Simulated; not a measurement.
**CHCl2Si (doublet): density, localisation and related maps**

```yaml
atoms:
  - { symbol: C, position_ang: [-0.7165, -0.5300, 1.4637] }
  - { symbol: Cl, position_ang: [-0.5678, 0.6410, -1.5925] }
  - { symbol: Cl, position_ang: [2.1580, 0.5497, 0.3211] }
  - { symbol: Si, position_ang: [0.2110, -0.0483, 0.1656] }
  - { symbol: H, position_ang: [-1.2200, -1.1840, 2.1493] }
```

Geometry: B3LYP-D3(BJ)/6-311G**.

Computed with an electronic-structure code, isolated molecule in a Gaussian basis; Kohn-Sham density functional theory, functional PBE0.

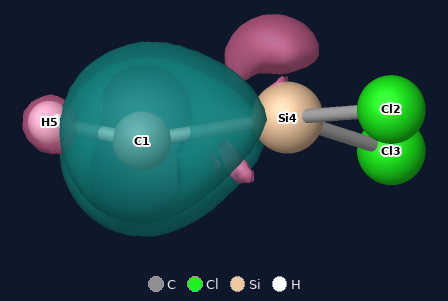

Figure 1. Isosurfaces of the spin density at +0.03 (teal) and −0.03 e/Å³ (pink), seen from one side.

Which atoms carry the spin?

The unpaired spin (1 electron) lies mostly on C1 (about 0.8) and Si4 (about 0.1), in electrons by Hirshfeld's partition.

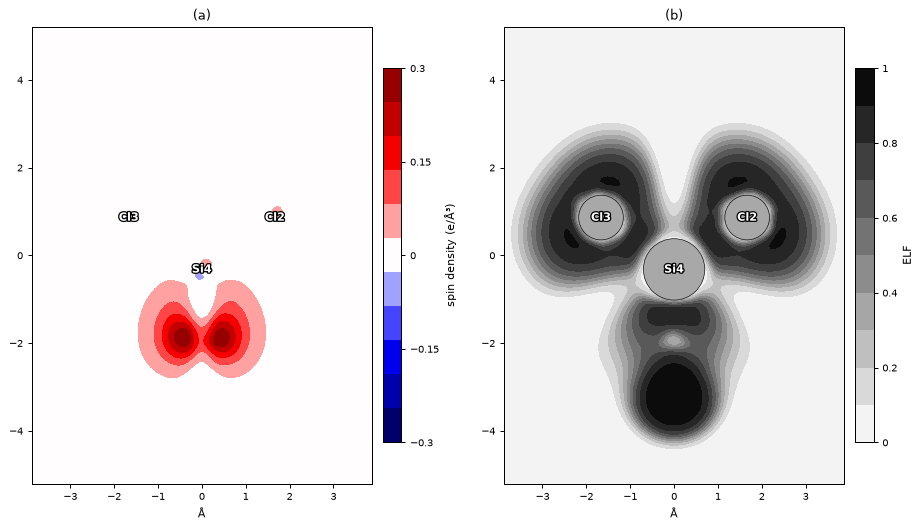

Figure 2. (a) spin density (α minus β); (b) electron localisation function on the plane of atoms Cl2, Si4 and Cl3. Grey discs cover the atomic cores in the ELF map.

Read the bonding off the picture.

The plane passes through Cl and Si nuclei.
Si–Cl (2.04 Å): the ELF peaks at about 0.85 between the atoms, as expected for a shared but strongly polarised pair.
The ELF also peaks beside Cl3 and Cl2, away from the bonds: non-bonding electrons, paired or unpaired.

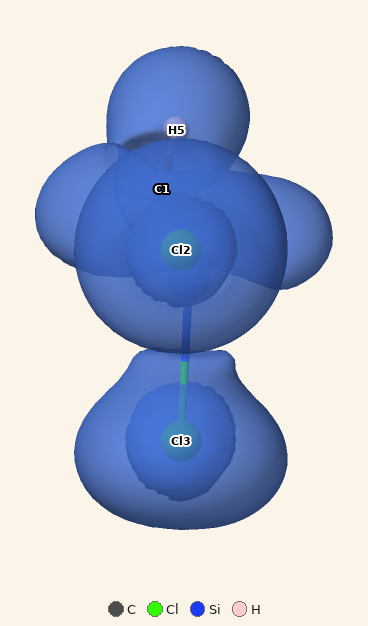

Figure 3. Isosurface of the ELF at 0.75 (blue), seen at an oblique angle. Only the valence region is drawn (cores and ρ < 0.01 e/Å³ removed).

What do the ELF domains correspond to?

The ELF exceeds this value in two regions on Cl in which the atom's valence shell and bonds are merged and one joined region spread over several atoms (C, H, Si), in which their bonds and any lone pairs are merged.


C–Si (1.67 Å): the ELF peaks at about 0.85 between the atoms (a covalent bond).

The run behind this (5 atoms in its input) took 13 s (wall time) on 2 threads of Intel Xeon Platinum 8259CL (Skylake/Cascade Lake). Command: `dft run input.yaml --threads 2 --pin off --max-ram 4350MiB --events-out events.jsonl --progress --plain --runs-dir runs`. The host was shared, so the time is rough. The program was a development build.
